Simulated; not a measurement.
# Single-point calculation, with input and output: P

The run: single-point calculation of P (Fd-3m, 2 atoms in the cell). Method and program: DFT, PBEsol, all-electron PAW with datasets made for the crystal, scalar-relativistic, no spin polarisation.

Its volume is 0.60 times that of the source entry. It belongs to a series of runs on one base structure; here: volume scaled by 0.6, crystal datasets.

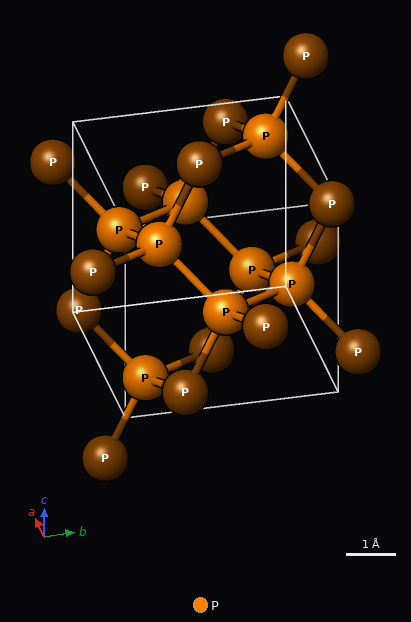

**Figure 1.** The input geometry (ball-and-stick view of the cell 4 times as large as that of the calculation, set on its symmetry axes, seen at an oblique angle; neighbours outside the cell are drawn fainter). An atom can appear more than once, as a periodic image. Near neighbours in the periodic cell (some may lie outside the picture): P has 4 P at 1.97 Å.

### Input
```yaml
crystal:
  lattice:
    - [0.0, 2.2720369832, 2.2720369832]
    - [2.2720369832, 0.0, 2.2720369832]
    - [2.2720369832, 2.2720369832, 0.0]
  atoms:
    - { symbol: P, position: [-0.125, -0.125, -0.125] }
    - { symbol: P, position: [0.125, 0.125, 0.125] }
kpoints:
  mp_grid: { grid: [12, 12, 12] }
scf:
  occupations: { method: fermi_dirac, width: 0.08 }
hamiltonian:
  xc: pbesol
  pseudopotentials: { kind: all_electron, datasets: crystal }
output:
  forces: true
  stress: true
  eigenvalues: true
```

Machine: 1 thread of Arm Neoverse V1, 112 GiB of memory available, shared host.

Launched with:
```bash
dft run input.yaml --threads 1 --pin off --max-ram 2048MiB --backend cpu --events-out ev --progress --plain --runs-dir out
```

### The program's output
```
hamiltonian.pseudopotentials.datasets: crystal makes datasets for this crystal and solves the spheres of its atoms anew in each pass: cutoff 320.0 eV, the density's 1920.0 eV; recipe e29632a7ddf6.33, for an error of 0.50 meV an atom under PBE, 1.0 meV for the cell; an energy difference from a run of another recipe may be off by several times the error for the cell, under r2SCAN by more, where some 0.1 meV an atom stays at smaller errors; P in spheres of 0.979 Å, 5 of its electrons in bands, 8 on its site; only band paths and densities of states list, in semicore columns, the levels of the semicore shells that are solved separately: 2s of P, 2p of P
Engine: dft, aarch64-unknown-linux-gnu
Pseudopotentials: kind: all_electron
Pseudopotential: P, paw, valence charge 13, recommended cutoff 320 eV (normal), crystal/all_electron/pbesol/scalar/gaussian/P, Koelling and Harmon's equation, gaussian nucleus
Functional definition: PBEsol
  exchange = pbesol_x
  correlation = pbesol_c
Crystal: 2 atoms, lattice volume = 23.457 Å³
Basis set: ecut = 320 eV, 307 PW (Γ), exchange–correlation on 48×48×48 points (8 copies of the dense FFT grid, shifted against one another)
Bands: 9, of which v1, the nominal top of the filled ones, is band 5 counted from 1 (4 counted from 0)
Symmetry: 48 space group operations
Space group: Fd-3m (ITA 227), of the structure as read, at distance tolerance 2.9e-5 Å
k-points: 72 of 1728
Non-local potential: P, projectors of the file, l = 0: 1, l = 1: 1
PAW form: soft (Blöchl's): semilocal exchange-correlation on the pseudo side does not see the compensation charge
PAW one-centre angular grid: P, 110 points (default); XC on its mesh's 1879 points in the sphere
Initial density: superposition of atomic densities (neutral atoms: chi_scale 0, normalization atom)
Initial wavefunctions: pseudopotential atomic-orbital guess
Functional: x = pbesol(κ = 0.804, μ = 0.12345679012345678), c = pbesol(β = 0.046)
iter 1 solved again at ethr=5.35e-3 eV; its pass at ethr=1.00e-1 eV (dr2=5.35e-1 eV) is discarded
SCF iter   1: F=—  HF=-18583.407972 eV  |F-HF|=—  |Δ(HF+E_count)|=         —  Δρ=6.89e-2  dr2=7.30e-1  ethr=5.35e-3  ⟨swp⟩=4.0  Hψ=4652  notcnv=1
preconditioner: auto → none  [metal: Δε(μ)=0.135 eV  Ē_g=13.472 eV  σ=0.080 eV  W_gap=0.39  n_scr=0 (ndim 8)  ℏωp=24.2 eV  f_vac=0.000  D(μ)=1.05/eV (n_scr^D=14)]
SCF iter   2: F=—  HF=-18583.244423 eV  |F-HF|=—  |Δ(HF+E_count)|=   1.64e-1  Δρ=2.83e-2  dr2=9.20e-2  ethr=5.35e-3  ⟨swp⟩=2.2  Hψ=1312  notcnv=0
iter 3 solved again at ethr=7.50e-6 eV; its pass at ethr=9.20e-4 eV (dr2=7.50e-4 eV) is discarded
SCF iter   3: F=—  HF=-18583.243950 eV  |F-HF|=—  |Δ(HF+E_count)|=   4.74e-4  Δρ=2.52e-3  dr2=7.52e-4  ethr=7.50e-6  ⟨swp⟩=3.1  Hψ=3272  notcnv=0  defer=2
SCF iter   4: F=—  HF=-18583.244211 eV  |F-HF|=—  |Δ(HF+E_count)|=   2.62e-4  Δρ=7.53e-4  dr2=5.97e-5  ethr=7.50e-6  ⟨swp⟩=2.0  Hψ=1064  notcnv=0  defer=2
SCF iter   5: F=—  HF=-18583.244253 eV  |F-HF|=—  |Δ(HF+E_count)|=   4.12e-5  Δρ=7.43e-5  dr2=1.52e-6  ethr=5.97e-7  ⟨swp⟩=2.6  Hψ=1105  notcnv=0  defer=1
SCF iter   6: F=-18583.244254 eV  HF=-18583.244254 eV  |F-HF|=9.30e-9  |Δ(HF+E_count)|=   9.68e-7  Δρ=1.41e-5  dr2=2.13e-8  ethr=1.52e-8  ⟨swp⟩=3.0  Hψ=1469  notcnv=0
SCF 1 converged in 6 iterations: F = -18583.244241 eV  dr2 = 2.13e-8
  Residual-converged pass: ⟨swp⟩=4.5  Hψ=1687  notcnv=0  max |occ|·‖R‖ = 5.2e-6 eV (tolerance 5.3e-6 eV)  dr2=2.36e-8  dr2_onsite=1.06e-8  max |Δocc| = 7.1e-9
  greatest PAW one-centre occupation: 0.452 electrons in one spin orbital (limit 2), on the P atom at site 1 (counted from 0), in its partial waves of l = 0
```

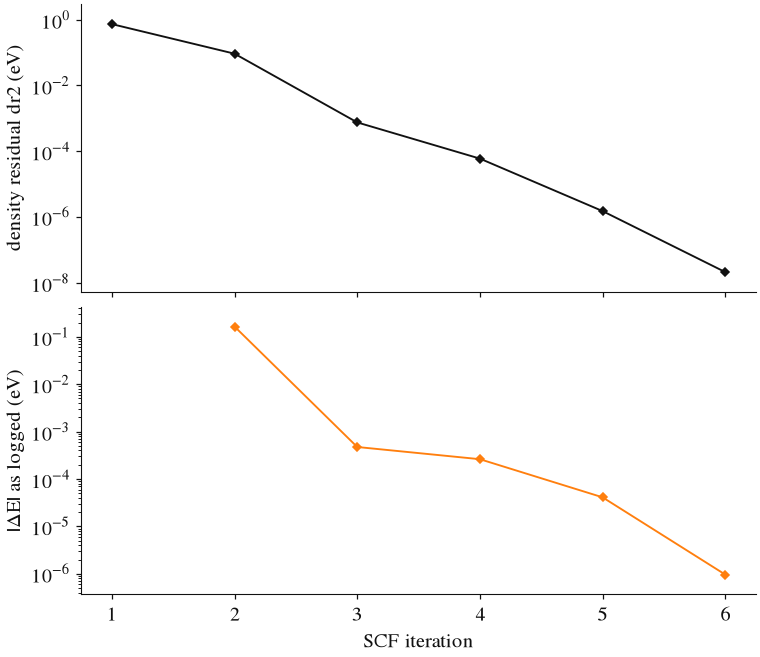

**Figure 2.** Convergence of the self-consistent field: density residual dr2 and size of the energy change against the SCF iteration. The residual falls at every step.

```
SCF converged after 6 iterations
Free energy (F): -18583.244241 eV
Harris-Foulkes:  -18583.244241 eV  (|F-HF|=9.30e-9)
Internal energy: -18583.219365 eV  (E = F + TS)
E sigma→0 (E₀):  -18583.231803 eV
Entropy (-TS):   -0.024876 eV (-12.438 meV/atom)
Past the cutoff: the bands carry plane waves up to 1.75 times it, of which those up to 1.5 times it add -0.000148 eV an atom, each by itself; the spheres take 0.000128 eV an atom off the energy for waves past 1.75 times it
By the cutoff:   a pressure is off by up to 0.008 GPa (1.2 times the spheres' own share and the shells' term, over an atom's volume, and 0.004 GPa: a bound that held against runs at twice the plane waves)
Past the cutoffs: a stress includes 0.0019 GPa for waves and charges beyond them, in addition to the slope of what the spheres take
In the spheres:  the bands' charges fall short by 1.6e-7 e at most (sound up to 1e-3), those of shells solved beside the bands by 2.1e-8 e (sound up to 5e-4)
Fermi energy:    16.704911 eV
--- Per-component energies (eV) ---
  E_band       = 77.131884
  E_kinetic    = 163.172768
  E_local      = -2830.176928  (includes V_loc(G=0)·N_el)
  E_nonlocal   = 34.852613
  E_hartree    = 1241.610474
  E_xc         = -115.303719
  E_vxc        = -149.033146  (∫ρ·V_xc dr)
  E_paw        = -22909.127919  (= ΣΔE_a)
  E_vpaw       = -8341.505386  (= ΣTr[D̂ρ^β])
  E_ewald      = -2884.853784
  E_smearing   = -0.024876  (= −TS)
  E_closure    = 8716.607129  (closes the sum)
  Σ components = -18583.244241   (vs F -18583.244241, Δ=0.00e0)
  The terms above E_closure are by the made datasets' own strengths, without shells solved beside the bands.
--- Forces (eV/Å), atoms counted from 1 ---
  atom   1  P      0.00000000     0.00000000    -0.00000000
  atom   2  P      0.00000000     0.00000000     0.00000000
  max |Σ_I F_I| component: 1.48e-16 eV/Å
--- Stress (GPa, compression-positive) ---
       85.178871       0.000000       0.000000
        0.000000      85.178871       0.000000
       -0.000000       0.000000      85.178871
  P = ⅓ Tr σ = 85.1789 GPa (851.789 kbar)
  It holds what live shells' own plane waves past their cutoff add
--- Band table (eV; the first three rows and the last of 72) ---
  k-point 0: bands = ["-3.6664", "12.4275", "12.4275", "12.4275", "16.1657", "16.1657", "16.1657", "19.9397"]
  k-point 1: bands = ["-3.5361", "11.4249", "12.2396", "12.2396", "16.4240", "16.4527", "16.4527", "20.4823"]
  k-point 2: bands = ["-3.1488", "9.4632", "11.8340", "11.8340", "16.4598", "17.0430", "17.0430", "21.8819"]
  k-point 71: bands = ["2.5542", "2.5542", "7.0561", "7.0561", "18.2327", "18.2327", "19.9640", "19.9640"]
```

### Summary

```json
{"quantity": "outcome", "value": "converged"}
{"quantity": "space group (tolerance 0.01 Å)", "value": "Fd-3m (227)"}
{"quantity": "electrons in bands (core shells apart)", "value": "10"}
{"quantity": "free energy", "value": "−18583.2442 eV"}
{"quantity": "Fermi energy", "value": "16.705 eV"}
{"quantity": "pressure", "value": "85.18 GPa"}
{"quantity": "largest force (length of the vector)", "value": "under 0.001 eV/Å"}
{"quantity": "wall time", "value": "4.8 s"}
{"quantity": "peak memory", "value": "0.31 GiB"}
```

### Notes

The cell is under a pressure of 85 GPa at this level, so it is not at its equilibrium volume.
